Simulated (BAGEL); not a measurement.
# B3H3O3 (SMILES B1OBOBO1) at RI-MP2/6-31G(d) (density fitting with cc-pvqz-jkfit, spherical functions)

What is the energy change on altering one bond length of B3H3O3 at RI-MP2/6-31G* (density fitting with cc-pvqz-jkfit, spherical functions)? 

The results are computed with BAGEL 1.2.2.

3 further runs of the same task are left out: 3 that didn't finish.

### 1 The structure to begin with

B3H3O3: 9 atoms, total charge 0, spin state singlet. As SMILES, `B1OBOBO1`. Geometry: relaxed at PBE0-D4/def2-TZVP. This is one conformer, not always the lowest.

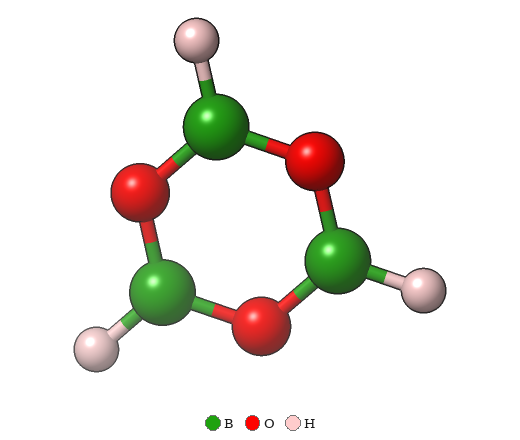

The structure, seen from a chosen angle (boron green, oxygen red, hydrogen pink).

### 2 The energy at RI-MP2/6-31G(d) (density fitting with cc-pvqz-jkfit, spherical functions)

input.json reads:

```json
{ "bagel": [

{
  "title": "molecule",
  "basis": "6-31gs.json",
  "df_basis": "cc-pvqz-jkfit",
  "angstrom": "true",
  "geometry": [
    { "atom": "B", "xyz": [    1.301600,    0.115800,   -0.424700 ] },
    { "atom": "O", "xyz": [    0.612800,   -1.053500,   -0.624800 ] },
    { "atom": "B", "xyz": [   -0.686900,   -1.172700,   -0.202300 ] },
    { "atom": "O", "xyz": [   -1.297400,   -0.115400,    0.423200 ] },
    { "atom": "B", "xyz": [   -0.614800,    1.056900,    0.626900 ] },
    { "atom": "O", "xyz": [    0.684600,    1.168900,    0.201600 ] },
    { "atom": "H", "xyz": [    2.429300,    0.216200,   -0.792600 ] },
    { "atom": "H", "xyz": [   -1.281900,   -2.188700,   -0.377500 ] },
    { "atom": "H", "xyz": [   -1.147300,    1.972500,    1.170100 ] }
  ]
},
{ "title": "hf", "charge": 0 },
{ "title": "mp2", "charge": 0, "ncore": 6 }

]}
```

The basis set 6-31G* is read from a file made from the Basis Set Exchange's data (not shown).

The run is started by

```sh
BAGEL_NUM_THREADS=1 BAGEL input.json > input.out
```

Log:

```text
* using 1 threads per process

  ===============================================================
  ===============================================================

  *** Geometry ***

  { "atom" : "B", "xyz" : [      2.459668,      0.218830,     -0.802567 ] },
  { "atom" : "O", "xyz" : [      1.158024,     -1.990826,     -1.180701 ] },
  { "atom" : "B", "xyz" : [     -1.298053,     -2.216082,     -0.382292 ] },
  { "atom" : "O", "xyz" : [     -2.451731,     -0.218074,      0.799732 ] },
  { "atom" : "B", "xyz" : [     -1.161804,      1.997252,      1.184669 ] },
  { "atom" : "O", "xyz" : [      1.293707,      2.208901,      0.380969 ] },
  { "atom" : "H", "xyz" : [      4.590712,      0.408559,     -1.497797 ] },
  { "atom" : "H", "xyz" : [     -2.422440,     -4.136044,     -0.713372 ] },
  { "atom" : "H", "xyz" : [     -2.168083,      3.727485,      2.211169 ] },

  Number of auxiliary basis functions:      789

  Since a DF basis is specified, we compute 2- and 3-index integrals:
    o Being stored without compression. Storage requirement is 0.051 GB

  Number of basis functions:       90
  Number of electrons      :       42

    * METHOD: MOLECULE                             1.01

  *** RHF ***

  === Nuclear Repulsion ===
   201.5010933375

      * DIIS with orbital gradients will be used.

  === RHF iteration (6-31gs.json) ===
      0       -300.36760465          0.02360353           0.16
      1       -300.59836962          0.01469029           0.16
      2       -300.69554626          0.00154754           0.17
      3       -300.69750956          0.00016127           0.16
      4       -300.69753654          0.00003027           0.16
      5       -300.69753735          0.00000962           0.17
      6       -300.69753747          0.00000291           0.16
      7       -300.69753748          0.00000042           0.16
      8       -300.69753748          0.00000016           0.16
      9       -300.69753748          0.00000008           0.15
     10       -300.69753748          0.00000001           0.15
    * SCF iteration converged.

    * Permanent dipole moment:
           (    0.000272,     0.000139,     0.000149) a.u.

    * METHOD: HF                                   2.11

  *** RHF ***

  === Nuclear Repulsion ===
   201.5010933375

      * DIIS with orbital gradients will be used.

  === RHF iteration (6-31gs.json) ===
      0       -300.69753748          0.00000000           0.15
    * SCF iteration converged.

    * Permanent dipole moment:
           (    0.000272,     0.000138,     0.000149) a.u.

  === DF-MP2 calculation ===

    * freezing 6 orbitals
    * 3-index integral transformation done
    * assembly done

      MP2 correlation energy:   -0.7284306661      0.13

      MP2 total energy:       -301.4259681469

    * METHOD: MP2                                  0.47

  ===============================================================
```

Wall time 3.9 s (1 thread of Intel Xeon Platinum 8259CL at 2.50GHz (Skylake/Cascade Lake), shared host); peak memory 0.19 GiB.

### 3 The distorted shape, same level

input.json reads:

```json
{ "bagel": [

{
  "title": "molecule",
  "basis": "6-31gs.json",
  "df_basis": "cc-pvqz-jkfit",
  "angstrom": true,
  "geometry": [
    { "atom": "B", "xyz": [    1.567835,   -0.341975,   -0.696285 ] },
    { "atom": "O", "xyz": [    0.879035,   -1.511275,   -0.896385 ] },
    { "atom": "B", "xyz": [   -0.420665,   -1.630475,   -0.473885 ] },
    { "atom": "O", "xyz": [   -1.031165,   -0.573175,    0.151615 ] },
    { "atom": "B", "xyz": [   -0.348565,    0.599125,    0.355315 ] },
    { "atom": "O", "xyz": [    0.950835,    0.711125,   -0.069985 ] },
    { "atom": "H", "xyz": [    2.695535,   -0.241575,   -1.064185 ] },
    { "atom": "H", "xyz": [   -1.015665,   -2.646475,   -0.649085 ] },
    { "atom": "H", "xyz": [   -1.147300,    1.972500,    1.170100 ] }
  ]
},
{ "title": "hf" },
{ "title": "mp2", "ncore": 6 }

]}
```

The basis set 6-31G* is read from a file made from the Basis Set Exchange's data (not shown).

The run is started by

```sh
BAGEL_NUM_THREADS=1 BAGEL input.json > input.out
```

Log:

```text
* using 1 threads per process

  ===============================================================
  ===============================================================

  *** Geometry ***

  { "atom" : "B", "xyz" : [      2.962779,     -0.646239,     -1.315788 ] },
  { "atom" : "O", "xyz" : [      1.661135,     -2.855896,     -1.693922 ] },
  { "atom" : "B", "xyz" : [     -0.794942,     -3.081151,     -0.895513 ] },
  { "atom" : "O", "xyz" : [     -1.948619,     -1.083144,      0.286511 ] },
  { "atom" : "B", "xyz" : [     -0.658692,      1.132182,      0.671448 ] },
  { "atom" : "O", "xyz" : [      1.796818,      1.343831,     -0.132252 ] },
  { "atom" : "H", "xyz" : [      5.093823,     -0.456511,     -2.011018 ] },
  { "atom" : "H", "xyz" : [     -1.919329,     -5.001113,     -1.226593 ] },
  { "atom" : "H", "xyz" : [     -2.168083,      3.727485,      2.211169 ] },

  Number of auxiliary basis functions:      789

  Since a DF basis is specified, we compute 2- and 3-index integrals:
    o Being stored without compression. Storage requirement is 0.051 GB

  Number of basis functions:       90
  Number of electrons      :       42

    * METHOD: MOLECULE                             1.00

  *** RHF ***

  === Nuclear Repulsion ===
   199.6552253824

      * DIIS with orbital gradients will be used.

  === RHF iteration (6-31gs.json) ===
      0       -300.28443487          0.02352743           0.16
      1       -300.51652243          0.01479564           0.16
      2       -300.61560087          0.00157176           0.16
      3       -300.61778339          0.00017334           0.15
      4       -300.61781490          0.00004666           0.15
      5       -300.61781630          0.00001608           0.15
      6       -300.61781653          0.00000561           0.17
      7       -300.61781656          0.00000179           0.16
      8       -300.61781657          0.00000045           0.15
      9       -300.61781657          0.00000018           0.15
     10       -300.61781657          0.00000007           0.15
     11       -300.61781657          0.00000002           0.16
     12       -300.61781657          0.00000001           0.16
    * SCF iteration converged.

    * Permanent dipole moment:
           (   -0.197387,     0.339964,     0.201746) a.u.

    * METHOD: HF                                   2.40

  *** RHF ***

  === Nuclear Repulsion ===
   199.6552253824

      * DIIS with orbital gradients will be used.

  === RHF iteration (6-31gs.json) ===
      0       -300.61781657          0.00000000           0.15
    * SCF iteration converged.

    * Permanent dipole moment:
           (   -0.197387,     0.339964,     0.201746) a.u.

  === DF-MP2 calculation ===

    * freezing 6 orbitals
    * 3-index integral transformation done
    * assembly done

      MP2 correlation energy:   -0.7340967001      0.13

      MP2 total energy:       -301.3519132672

    * METHOD: MP2                                  0.48

  ===============================================================
```

Wall time 4.2 s (1 thread of Intel Xeon Platinum 8259CL at 2.50GHz (Skylake/Cascade Lake), shared host); peak memory 0.18 GiB.

### 4 Summary of results

Level: RI-MP2/6-31G* (density fitting with cc-pvqz-jkfit, spherical functions), 6 core orbitals frozen.

```
                                                         quantity          value
                                        first shape: total energy  -301.42597 Eh
         first shape: correlation energy (6 core orbitals frozen)     -728.4 mEh
                                    distorted shape: total energy  -301.35191 Eh
     distorted shape: correlation energy (6 core orbitals frozen)     -734.1 mEh
energy change with the B5–H9 bond stretched from 1.190 to 1.786 Å       2.015 eV
```

What this shows: With the B5–H9 bond stretched from 1.190 to 1.786 Å the energy rises by 2.02 eV (46 kcal/mol). The first shape isn't relaxed at this level, so the change isn't measured from a minimum.
